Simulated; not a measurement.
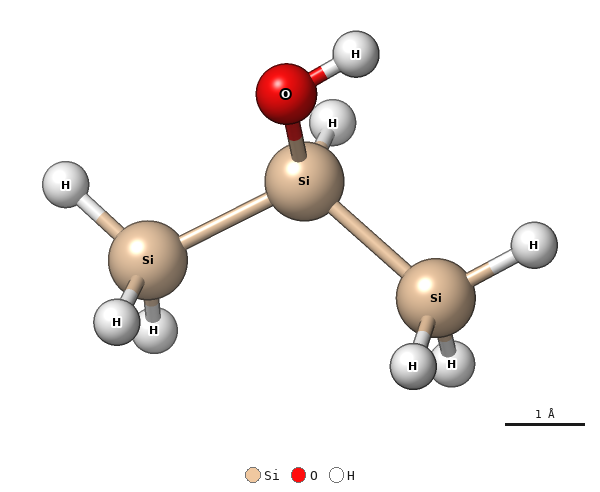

The structure as given in the input (ball-and-stick view, seen at a tilt).

# Run report: Si3H8O, molecular dynamics (part 1 of 2)

System: Si3H8O.
Method: RKS PBE0-D4/STO-3G.

One setting was made poor on purpose. It belongs to a series of runs on one base structure; here: dynamics from the start.

The input
```yaml
crystal:
  periodic: [false, false, false]
  atoms:
    - { symbol: Si, position_ang: [-0.0137, -0.027706, -0.120086] }
    - { symbol: O, position_ang: [-0.114101, -0.403999, 1.567069] }
    - { symbol: H, position_ang: [-1.11287, -0.530333, 1.718034] }
    - { symbol: Si, position_ang: [2.17705, 0.020773, -0.626817] }
    - { symbol: H, position_ang: [2.827695, -1.224862, -0.299573] }
    - { symbol: H, position_ang: [2.349991, 0.252145, -2.040986] }
    - { symbol: H, position_ang: [2.857804, 1.081364, 0.07557] }
    - { symbol: Si, position_ang: [-1.074026, 1.890806, -0.666248] }
    - { symbol: H, position_ang: [-2.463119, 1.857734, -0.270519] }
    - { symbol: H, position_ang: [-0.469011, 3.041045, -0.037148] }
    - { symbol: H, position_ang: [-1.032592, 2.101635, -2.094655] }
    - { symbol: H, position_ang: [-0.649321, -1.091402, -0.881942] }
basis:
  gaussian: { orbitals: STO-3G }
hamiltonian:
  xc: pbe0
  dispersion: d4
md:
  timestep: 2.5
  n_steps: 40
  ensemble: nve
  temperature: 300.0
  initial_velocities: maxwell_boltzmann
  seed: 657084
```

Run on 1 thread of Arm Neoverse V1, 24 GiB of memory available, shared host.

Launched with:
```bash
dft run input.yaml --threads 1 --pin off --max-ram 2048MiB --backend cpu --events-out ev --progress --plain --runs-dir out
```

What the program printed
```
Engine: dft, aarch64-unknown-linux-gnu
Functional definition: PBE0
  parameter a = 0.25
  parameter kappa = 0.804
  parameter beta = 0.06672455060314922
  exchange = (1 - a)*pbe_x(kappa = kappa, mu = beta*pi^2/3) + a*exact_x
  correlation = pbe_c(beta = beta)
526 factors; integrals over basis functions are off by at most 1.3e-5 eV
mean field evaluation 1: about -25494.2307 eV, gradient 2.6e1 eV
mean field evaluation 2: about -25493.6411 eV, gradient 3.2e1 eV
mean field evaluation 4: about -25496.7092 eV, gradient 6.1e-1 eV
mean field evaluation 8: about -25496.6864 eV, gradient 2.2e-3 eV
mean field -25496.68639621 eV, -936.9859427860 hartree, gradient 1.1e-5 eV, S^2 0.000000; 0 other end points of the search recorded, 0 dependent functions left out
the calculation of the forces begins
reference -25496.68641457 eV, -936.9859434607 hartree; 29, 29 occupied and 11, 11 virtual orbitals, 526 factors
md step     0: t =     0.00 fs  T =   300.0 K  F+E_penalty+E_count = -25496.92922967 eV  E_kin = 0.387780 eV  conserved = -25496.54144967 eV  (20 SCF iters)
these checks for a lower state are left out or cut short: starts, cluster_reference, orbital_swaps, neighbouring_geometries, increment
526 factors; integrals over basis functions are off by at most 1.3e-5 eV
mean field evaluation 16: about -25496.4867 eV, gradient 8.6e-2 eV
mean field -25496.48677254 eV, -936.9786067512 hartree, gradient 1.4e-5 eV, S^2 0.000000; 0 other end points of the search recorded, 0 dependent functions left out
[... from here on the field's lines of each further geometry are left out, up to the last ...]
md step     1: t =     2.50 fs  T =   202.4 K  F+E_penalty+E_count = -25496.72952649 eV  E_kin = 0.261654 eV  conserved = -25496.46787286 eV  (25 SCF iters, 5 dispersion substeps)
md step     2: t =     5.00 fs  T =   203.1 K  F+E_penalty+E_count = -25496.76507723 eV  E_kin = 0.262544 eV  conserved = -25496.50253336 eV  (23 SCF iters, 5 dispersion substeps)
md step     3: t =     7.50 fs  T =   156.4 K  F+E_penalty+E_count = -25496.70798226 eV  E_kin = 0.202161 eV  conserved = -25496.50582087 eV  (25 SCF iters, 5 dispersion substeps)
md step     4: t =    10.00 fs  T =   156.1 K  F+E_penalty+E_count = -25496.69849008 eV  E_kin = 0.201713 eV  conserved = -25496.49677665 eV  (25 SCF iters, 5 dispersion substeps)
md step     5: t =    12.50 fs  T =   213.8 K  F+E_penalty+E_count = -25496.78489970 eV  E_kin = 0.276314 eV  conserved = -25496.50858600 eV  (20 SCF iters, 5 dispersion substeps)
md step     6: t =    15.00 fs  T =   184.3 K  F+E_penalty+E_count = -25496.71531906 eV  E_kin = 0.238264 eV  conserved = -25496.47705526 eV  (24 SCF iters, 5 dispersion substeps)
md step     7: t =    17.50 fs  T =   242.6 K  F+E_penalty+E_count = -25496.84827404 eV  E_kin = 0.313551 eV  conserved = -25496.53472298 eV  (23 SCF iters, 5 dispersion substeps)
md step     8: t =    20.00 fs  T =   162.3 K  F+E_penalty+E_count = -25496.67398204 eV  E_kin = 0.209851 eV  conserved = -25496.46413084 eV  (23 SCF iters, 5 dispersion substeps)
md step     9: t =    22.50 fs  T =   178.1 K  F+E_penalty+E_count = -25496.72230348 eV  E_kin = 0.230174 eV  conserved = -25496.49212900 eV  (24 SCF iters, 5 dispersion substeps)
md step    10: t =    25.00 fs  T =   139.8 K  F+E_penalty+E_count = -25496.67000306 eV  E_kin = 0.180667 eV  conserved = -25496.48933653 eV  (24 SCF iters, 5 dispersion substeps)
md step    11: t =    27.50 fs  T =   147.0 K  F+E_penalty+E_count = -25496.66040355 eV  E_kin = 0.189952 eV  conserved = -25496.47045185 eV  (24 SCF iters, 5 dispersion substeps)
md step    12: t =    30.00 fs  T =   159.8 K  F+E_penalty+E_count = -25496.65023844 eV  E_kin = 0.206567 eV  conserved = -25496.44367177 eV  (24 SCF iters, 5 dispersion substeps)
md step    13: t =    32.50 fs  T =   161.0 K  F+E_penalty+E_count = -25496.68022783 eV  E_kin = 0.208171 eV  conserved = -25496.47205640 eV  (24 SCF iters, 5 dispersion substeps)
md step    14: t =    35.00 fs  T =   198.8 K  F+E_penalty+E_count = -25496.67894364 eV  E_kin = 0.256913 eV  conserved = -25496.42203072 eV  (20 SCF iters, 5 dispersion substeps)
md step    15: t =    37.50 fs  T =   132.6 K  F+E_penalty+E_count = -25496.44011643 eV  E_kin = 0.171415 eV  conserved = -25496.26870179 eV  (25 SCF iters, 5 dispersion substeps)
md step    16: t =    40.00 fs  T =   233.0 K  F+E_penalty+E_count = -25496.72470304 eV  E_kin = 0.301177 eV  conserved = -25496.42352554 eV  (23 SCF iters, 5 dispersion substeps)
md step    17: t =    42.50 fs  T =   253.4 K  F+E_penalty+E_count = -25496.16014925 eV  E_kin = 0.327609 eV  conserved = -25495.83254016 eV  (20 SCF iters, 5 dispersion substeps)
md step    18: t =    45.00 fs  T =   442.8 K  F+E_penalty+E_count = -25495.24094206 eV  E_kin = 0.572422 eV  conserved = -25494.66851996 eV  (46 SCF iters, 5 dispersion substeps)
md step    19: t =    47.50 fs  T =   402.5 K  F+E_penalty+E_count = -25495.17781154 eV  E_kin = 0.520273 eV  conserved = -25494.65753842 eV  (26 SCF iters, 7 dispersion substeps)
md step    20: t =    50.00 fs  T =   431.3 K  F+E_penalty+E_count = -25496.41395334 eV  E_kin = 0.557471 eV  conserved = -25495.85648216 eV  (22 SCF iters, 7 dispersion substeps)
md step    21: t =    52.50 fs  T =   443.2 K  F+E_penalty+E_count = -25496.45059735 eV  E_kin = 0.572833 eV  conserved = -25495.87776462 eV  (22 SCF iters, 7 dispersion substeps)
md step    22: t =    55.00 fs  T =   416.0 K  F+E_penalty+E_count = -25495.25661491 eV  E_kin = 0.537677 eV  conserved = -25494.71893745 eV  (24 SCF iters, 7 dispersion substeps)
md step    23: t =    57.50 fs  T =   462.5 K  F+E_penalty+E_count = -25495.34024056 eV  E_kin = 0.597876 eV  conserved = -25494.74236499 eV  (26 SCF iters, 7 dispersion substeps)
md step    24: t =    60.00 fs  T =   369.1 K  F+E_penalty+E_count = -25496.31466476 eV  E_kin = 0.477100 eV  conserved = -25495.83756493 eV  (24 SCF iters, 7 dispersion substeps)
md step    25: t =    62.50 fs  T =   330.6 K  F+E_penalty+E_count = -25496.65524722 eV  E_kin = 0.427283 eV  conserved = -25496.22796447 eV  (23 SCF iters, 7 dispersion substeps)
md step    26: t =    65.00 fs  T =   187.7 K  F+E_penalty+E_count = -25495.98088784 eV  E_kin = 0.242635 eV  conserved = -25495.73825319 eV  (25 SCF iters, 7 dispersion substeps)
md step    27: t =    67.50 fs  T =   463.0 K  F+E_penalty+E_count = -25496.50428546 eV  E_kin = 0.598455 eV  conserved = -25495.90583058 eV  (24 SCF iters, 7 dispersion substeps)
md step    28: t =    70.00 fs  T =  1592.7 K  F+E_penalty+E_count = -25494.31947163 eV  E_kin = 2.058775 eV  conserved = -25492.26069678 eV  (24 SCF iters, 7 dispersion substeps)
md step    29: t =    72.50 fs  T =  8510.9 K  F+E_penalty+E_count = -25490.74982201 eV  E_kin = 11.001175 eV  conserved = -25479.74864718 eV  (59 SCF iters, 13 dispersion substeps)
md step    30: t =    75.00 fs  T =  6335.9 K  F+E_penalty+E_count = -25488.45980036 eV  E_kin = 8.189757 eV  conserved = -25480.27004308 eV  (45 SCF iters, 27 dispersion substeps)
md step    31: t =    77.50 fs  T =  5915.7 K  F+E_penalty+E_count = -25488.01194998 eV  E_kin = 7.646645 eV  conserved = -25480.36530474 eV  (40 SCF iters, 27 dispersion substeps)
md step    32: t =    80.00 fs  T =  5793.2 K  F+E_penalty+E_count = -25487.87557053 eV  E_kin = 7.488283 eV  conserved = -25480.38728787 eV  (59 SCF iters, 27 dispersion substeps)
md step    33: t =    82.50 fs  T =  5702.5 K  F+E_penalty+E_count = -25487.74620000 eV  E_kin = 7.371115 eV  conserved = -25480.37508512 eV  (38 SCF iters, 25 dispersion substeps)
md step    34: t =    85.00 fs  T =  5678.1 K  F+E_penalty+E_count = -25487.73203590 eV  E_kin = 7.339556 eV  conserved = -25480.39248030 eV  (41 SCF iters, 25 dispersion substeps)
md step    35: t =    87.50 fs  T =  5631.4 K  F+E_penalty+E_count = -25487.65427241 eV  E_kin = 7.279138 eV  conserved = -25480.37513424 eV  (35 SCF iters, 25 dispersion substeps)
md step    36: t =    90.00 fs  T =  5628.0 K  F+E_penalty+E_count = -25487.67092499 eV  E_kin = 7.274782 eV  conserved = -25480.39614328 eV  (32 SCF iters, 25 dispersion substeps)
md step    37: t =    92.50 fs  T =  5559.6 K  F+E_penalty+E_count = -25487.56581915 eV  E_kin = 7.186315 eV  conserved = -25480.37950397 eV  (33 SCF iters, 25 dispersion substeps)
md step    38: t =    95.00 fs  T =  5497.9 K  F+E_penalty+E_count = -25487.49492660 eV  E_kin = 7.106546 eV  conserved = -25480.38838036 eV  (33 SCF iters, 25 dispersion substeps)
md step    39: t =    97.50 fs  T =  5426.7 K  F+E_penalty+E_count = -25487.39956108 eV  E_kin = 7.014582 eV  conserved = -25480.38497891 eV  (31 SCF iters, 25 dispersion substeps)
the calculation of the forces begins
reference -25487.09356647 eV, -936.6334127953 hartree; 29, 29 occupied and 11, 11 virtual orbitals, 520 factors
520 factors; integrals over basis functions are off by at most 1.6e-5 eV
mean field evaluation 352: about -25487.0798 eV, gradient 3.9e-1 eV
mean field -25487.09354488 eV, -936.6334120020 hartree, gradient 1.4e-5 eV, S^2 0.000000; 3 other end points of the search recorded, 0 dependent functions left out
the calculation of the forces begins
reference -25487.09356647 eV, -936.6334127953 hartree; 29, 29 occupied and 11, 11 virtual orbitals, 520 factors
md step    40: t =   100.00 fs  T =  5372.3 K  F+E_penalty+E_count = -25487.32241277 eV  E_kin = 6.944249 eV  conserved = -25480.37816393 eV  (99 SCF iters, 25 dispersion substeps)
```

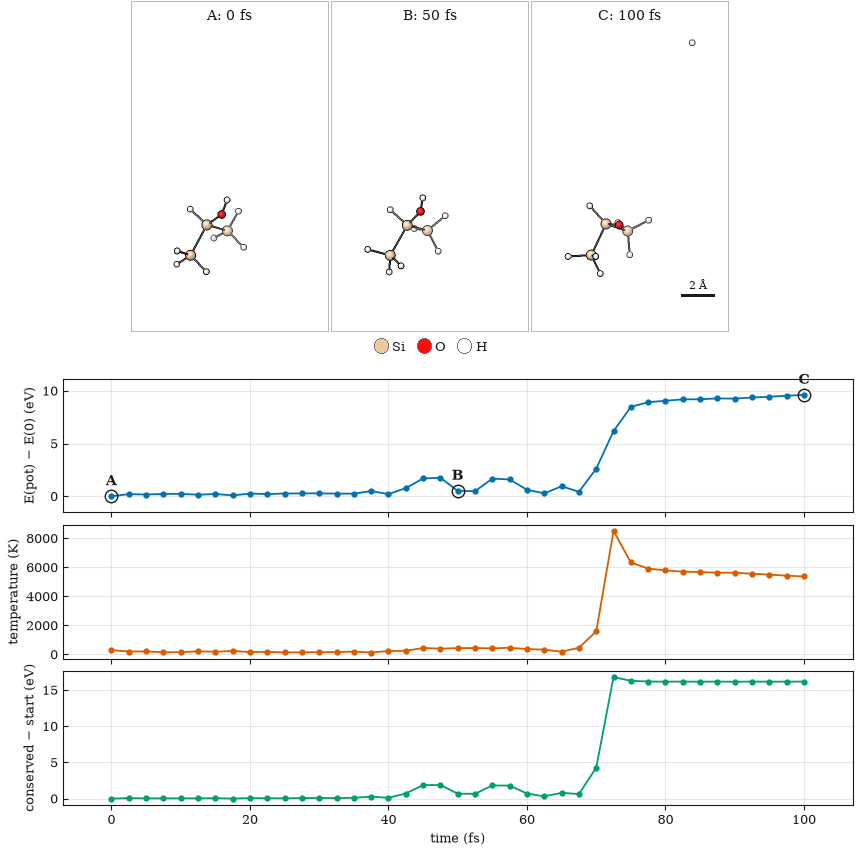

Frames of the molecular dynamics (ball-and-stick, seen at a tilt) above the curves, on which the letters mark them. The trajectory kept here has 41 frames over 100 fs. The temperature starts at 300 K, ranges from 133 to 8511 K and averages 3607 K over the second half. The potential energy ends 9.607 eV above its first value. The conserved quantity stays within 17 eV. After an unweighted best fit of the last frame on the first, the root-mean-square displacement is 3.11 Å, and H3 has moved furthest (9.67 Å).

The PBE0-D4/STO-3G dynamics run behind this (12 atoms in its input) took 1.8 min on one thread of Arm Neoverse V1. The machine was shared with other jobs. The program was a development build.
